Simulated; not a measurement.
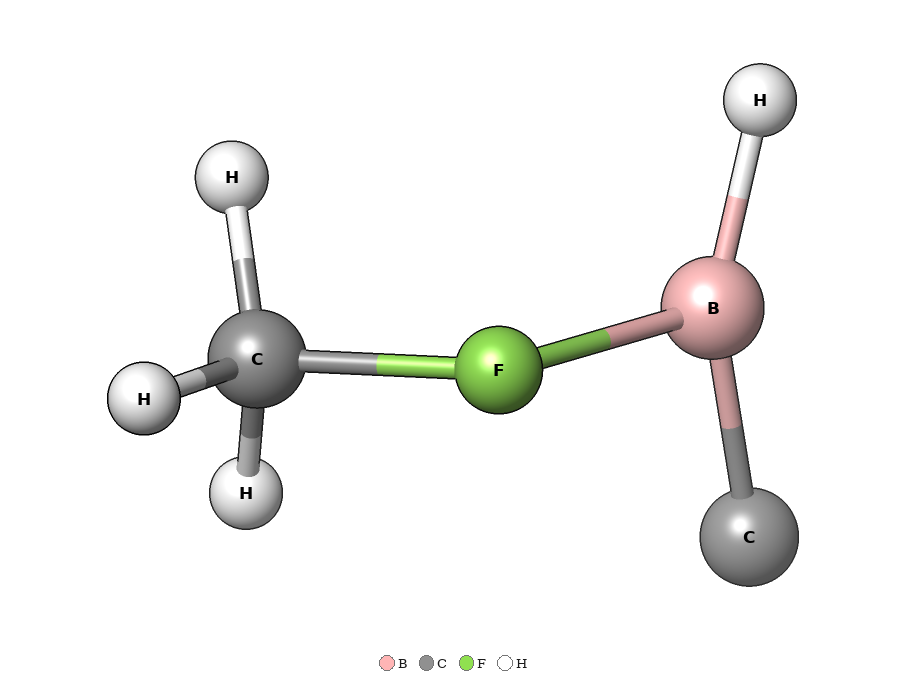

Computed geometry: PBE-D4/def2-SVP optimisation. No frequency run is at hand to confirm it as a minimum. Level of theory: RKS PBE-D4/def2-SVP.

Computed properties:

The species is C₂H₄BF.
- dipole moment: 5.82 D
- dispersion correction: −10.4 kJ/mol

The run behind this (8 atoms in its input) needed 45 s of wall time on 2 threads of Arm Neoverse V1. The host was shared, and the program was a development build.
